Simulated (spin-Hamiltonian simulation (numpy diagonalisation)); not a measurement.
# A muon and two ¹⁹F nuclei

Without an applied field, a muon's spin precesses in the fields of nearby nuclear moments. The curve is computed for a muon at rest with two ¹⁹F nuclei on opposite sides at 1.30 and 1.45 Å, averaged over a powder.

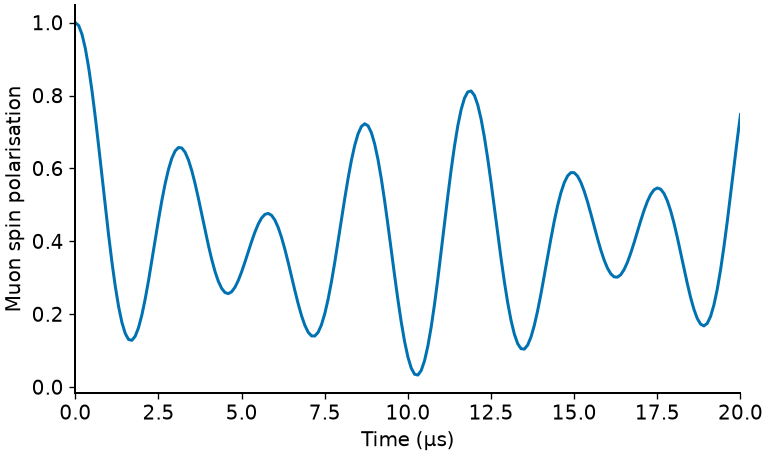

The polarisation first falls to 0.13 at 1.7 µs. The beat pattern contains several frequencies, the strongest near 0.34 and 0.25 MHz. They scale with the dipolar frequency (μ₀/4π) h γ_μ γ_n / r³, 0.164 MHz for the nearest ¹⁹F nucleus, and so with 1/r³: the signal measures the distance to them. For this arrangement of nuclei a share of 0.42 doesn't oscillate.
